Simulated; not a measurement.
```yaml
atoms:
  - { symbol: C, position_ang: [0.4243, -0.1615, 0.0054] }
  - { symbol: C, position_ang: [-0.2271, 0.5481, -0.9662] }
  - { symbol: C, position_ang: [1.0263, -0.8352, 0.8290] }
  - { symbol: F, position_ang: [-0.8990, 1.5910, -0.6727] }
  - { symbol: H, position_ang: [1.5528, -1.4207, 1.5649] }
  - { symbol: H, position_ang: [-0.2189, 0.2821, -2.0258] }
```

Geometry: B3LYP/6-31G*.

Theory: isolated molecule in a Gaussian basis; Kohn-Sham density functional theory, functional PBE0.

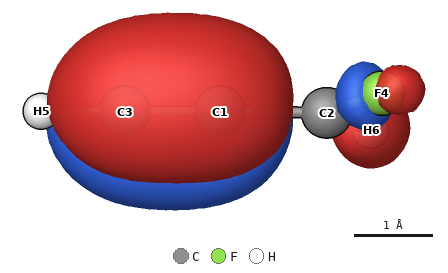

C$_{3}$H$_{2}$F (charge +1). One frontier orbital at ±0.1 Å⁻³ᐟ² (blue and red are the two phases), seen from one side.

### Which orbital is it: HOMO or LUMO?

The HOMO, at −15.83 eV. Its weight (Hirshfeld) is mainly on C3 (about 45 %) and C1 (about 45 %); it is symmetric in the molecular plane (an in-plane orbital: σ, lone-pair or in-plane π type).

The run behind this (6 atoms in its input) took 5.1 s (wall time) on one thread of Intel Xeon Platinum 8259CL (Skylake/Cascade Lake). The host was shared with other jobs. The program was a development build.
